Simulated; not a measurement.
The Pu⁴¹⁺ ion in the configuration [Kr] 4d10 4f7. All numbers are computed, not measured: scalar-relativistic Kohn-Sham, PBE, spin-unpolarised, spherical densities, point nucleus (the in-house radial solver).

Wanted: the number of electrons inside radius r (solid) and the radial density 4πr²ρ (dashed).

The count levels off at 53 electrons. Half of them lie within 0.175 bohr, 90 % within 0.399 bohr and 99 % within 0.570 bohr. The radial density has minima at 0.0168, 0.0732 and 0.210 bohr, where the count stands at 1.8, 10.9 and 30.0; these part the shells that the density resolves.

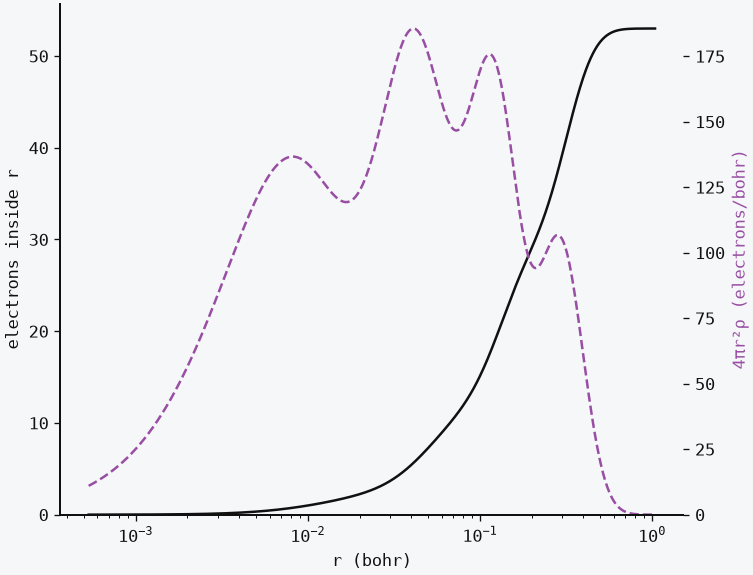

Timing: the run behind this needed 0.14 s of wall time on one thread (processor not recorded).
